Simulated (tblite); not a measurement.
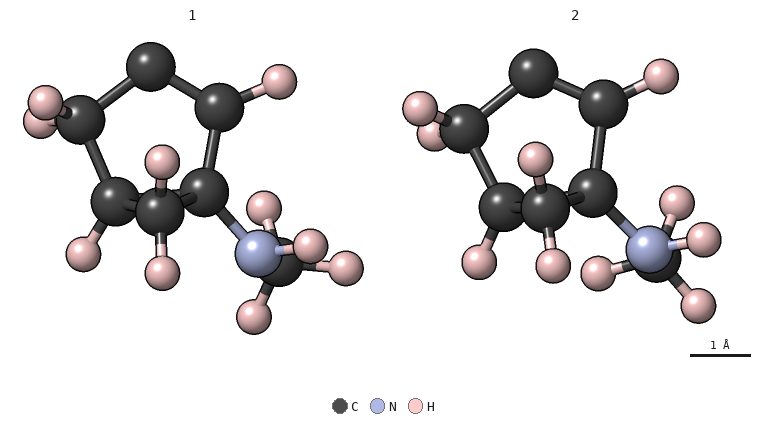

Two geometries of C$_{7}$H$_{10}$N (multiplicity 2), drawn at one scale. One is the start of a relaxation, the other its converged end. A ball-and-stick model, seen from a free direction.

Theory: GFN2-xTB geometry optimisation, gas phase (tblite 0.8.0). 

> Which one is relaxed?

Structure 2 is the relaxed one. The largest move after the best rigid fit is that of an H atom, 0.97 Å. Largest moves by element: H 0.97 Å, C 0.18 Å, N 0.15 Å. Near-neighbour distances that change, for instance: C–C 1.469 → 1.526 Å, C–C 1.345 → 1.307 Å, C–H 1.127 → 1.089 Å, C–H 1.114 → 1.080 Å. Bond angles that change, for instance: N–C–C 110.9° → 120.0°, C–C–H 112.6° → 118.5°, C–C–C 111.1° → 116.3°. Groups turn about C–N by about 50°. After 105 geometry steps the energy has fallen by 0.498 eV. Cost: 0.6 s on 1 thread of INTEL(R) XEON(R) PLATINUM 8581C CPU @ 2.10GHz, with other jobs on the host.

Hardware used: one thread of Intel Xeon Platinum 8581C. The machine was shared with other jobs.
